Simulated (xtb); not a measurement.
# AlGeH4ClO (SMILES [AlH2][O][GeH2][Cl]) at GFN2-xTB

Aim: a geometry optimisation of AlGeH4ClO. 

Program for the calculation: xtb 6.7.1.

1 further run of the same task is left out (set aside as unsound or not needed).

### 1 The system as given

AlGeH4ClO: 8 atoms, total charge 0, spin state singlet. SMILES: `[AlH2][O][GeH2][Cl]`. All atoms were displaced at random from a relaxed shape. The run starts from this shape.

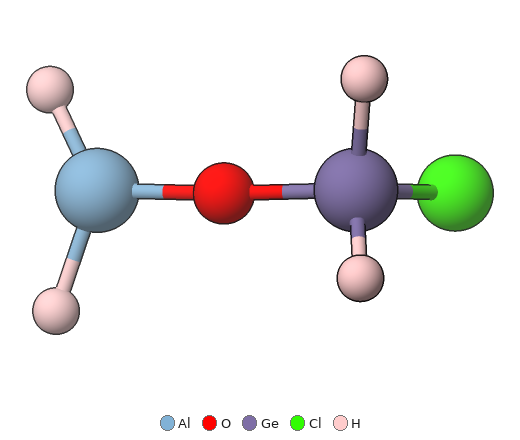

Viewed from a chosen angle; aluminium light blue, oxygen red, germanium purple, chlorine green, hydrogen pink.

### 2 A structure relaxation at GFN2-xTB

Contents of xtb.inp:

```
$opt
   hessian=lindh-d2
$end
```

Contents of mol.xyz:

```xyz
8
start
Al    -0.679190     1.876350    -0.113400
O     -0.044710     0.262490     0.105120
Ge     0.601510    -1.383760     0.186500
Cl    -0.225270    -2.428260    -1.298250
H     -0.027100     2.799220    -1.016510
H     -2.014080     2.010070     0.764050
H      2.112180    -1.208150    -0.117160
H      0.310840    -1.807080     1.517680
```

Command:

```bash
$ xtb mol.xyz -I xtb.inp --gfn 2 --opt tight > mol.out 2> xtb.err
```

The log of the run:

```text
* xtb version 6.7.1
[...]
          :  # basis functions                  38          :
[...]
          :  # electrons                        24          :
[...]
          :  Hamiltonian                  GFN2-xTB          :
[...]
          :  net charge                          0          :
          :  unpaired electrons                  0          :
[...]
   *** convergence criteria satisfied after 17 iterations ***
[...]
   *** GEOMETRY OPTIMIZATION CONVERGED AFTER 8 ITERATIONS ***
[...]
   *** convergence criteria satisfied after 3 iterations ***
[...]
         ::                     SUMMARY                     ::
         :::::::::::::::::::::::::::::::::::::::::::::::::::::
         :: total energy             -13.799157687377 Eh    ::
         :: gradient norm              0.000156502726 Eh/a0 ::
         :: HOMO-LUMO gap              4.856837374571 eV    ::
         ::.................................................::
         :: SCC energy               -13.848159785746 Eh    ::
         :: -> isotropic ES            0.043148357252 Eh    ::
         :: -> anisotropic ES          0.003570010231 Eh    ::
         :: -> anisotropic XC         -0.006680495246 Eh    ::
         :: -> dispersion             -0.004925631983 Eh    ::
         :: repulsion energy           0.049002098369 Eh    ::
         :: add. restraining           0.000000000000 Eh    ::
         :: total charge              -0.000000000000 e     ::
         :::::::::::::::::::::::::::::::::::::::::::::::::::::
[...]
        12        2.0000           -0.4088506             -11.1254 (HOMO)
        13                         -0.2303651              -6.2686 (LUMO)
[...]
     #   Z          covCN         q      C6AA      α(0)
     1  13 Al       2.549     0.442    93.125    19.771
     2   8 O        1.515    -0.394    20.845     6.158
     3  32 Ge       3.515     0.281   167.940    23.367
     4  17 Cl       0.818    -0.103   102.262    15.470
     5   1 H        0.884    -0.138     7.135     4.181
     6   1 H        0.884    -0.138     7.132     4.180
     7   1 H        0.936     0.025     2.658     2.549
     8   1 H        0.936     0.025     2.661     2.550
[...]
molecular dipole:
                 x           y           z       tot (Debye)
 q only:        0.467      -0.378       0.365
   full:        0.383      -0.082       0.393       1.409
molecular quadrupole (traceless):
[...]
          | TOTAL ENERGY              -13.799157687377 Eh   |
          | GRADIENT NORM               0.000156502726 Eh/α |
          | HOMO-LUMO GAP               4.856837374571 eV   |
           -------------------------------------------------
[...]
```

Standard error:

```text
normal termination of xtb
```

Wall time 0.099 s (1 thread of Intel Xeon at 2.70GHz, shared host).

Step by step:

| step | energy from the first frame kept (eV) |
| --- | --- |
| 0 | 0.0000 |
| 1 | -0.2796 |
| 2 | -0.2909 |
| 3 | -0.3156 |
| 4 | -0.3301 |
| 5 | -0.3310 |
| 6 | -0.3311 |
| 7 | -0.3312 |

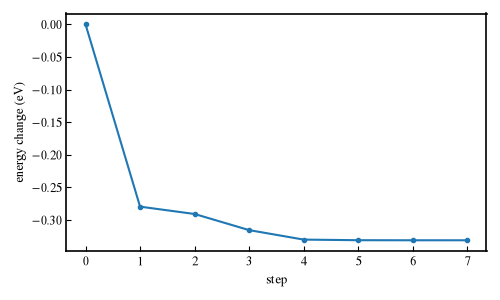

Energy along the run.

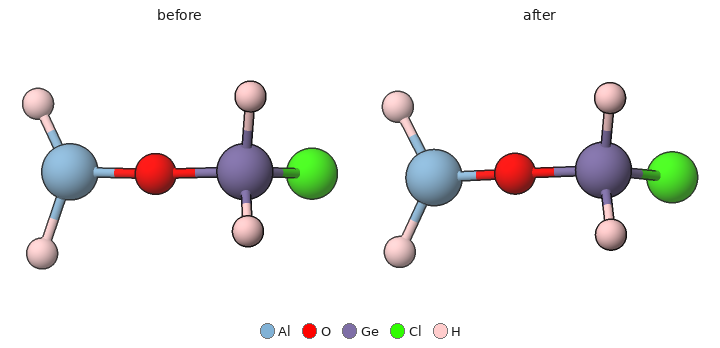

Before and after, at one scale.

After the run. Bond lengths: Al1–O2 1.664 Å, O2–Ge3 1.759 Å, Ge3–Cl4 2.076 Å, Al1–H5 1.532 Å, Al1–H6 1.532 Å, Ge3–H7 1.509 Å, Ge3–H8 1.509 Å. Angles: Al1–O2–Ge3 176.0°, O2–Ge3–Cl4 106.3°, O2–Al1–H5 118.3°, O2–Al1–H6 118.4°, O2–Ge3–H7 106.1°, O2–Ge3–H8 106.0°, Cl4–Ge3–H7 111.6°, Cl4–Ge3–H8 111.6°, H5–Al1–H6 123.3°, H7–Ge3–H8 114.6°.

### 3 Results

Level: GFN2-xTB.

| quantity | value |
| --- | --- |
| total energy at the end | -13.79916 Eh |
| dipole moment | 1.41 D |
| HOMO energy | -11.13 eV |
| LUMO energy | -6.27 eV |
| HOMO–LUMO gap | 4.86 eV |
| dispersion energy | -12.93 kJ/mol |
| mean polarisability (D4 model) | 78.2 bohr³ |

In words: At the final geometry: Bond lengths: Al1–O2 1.664 Å, O2–Ge3 1.759 Å, Ge3–Cl4 2.076 Å, Al1–H5 1.532 Å, Al1–H6 1.532 Å, Ge3–H7 1.509 Å, Ge3–H8 1.509 Å. Angles: Al1–O2–Ge3 176.0°, O2–Ge3–Cl4 106.3°, O2–Al1–H5 118.3°, O2–Al1–H6 118.4°, O2–Ge3–H7 106.1°, O2–Ge3–H8 106.0°, Cl4–Ge3–H7 111.6°, Cl4–Ge3–H8 111.6°, H5–Al1–H6 123.3°, H7–Ge3–H8 114.6°. The optimisation took 8 steps and changed the energy by -0.331 eV.
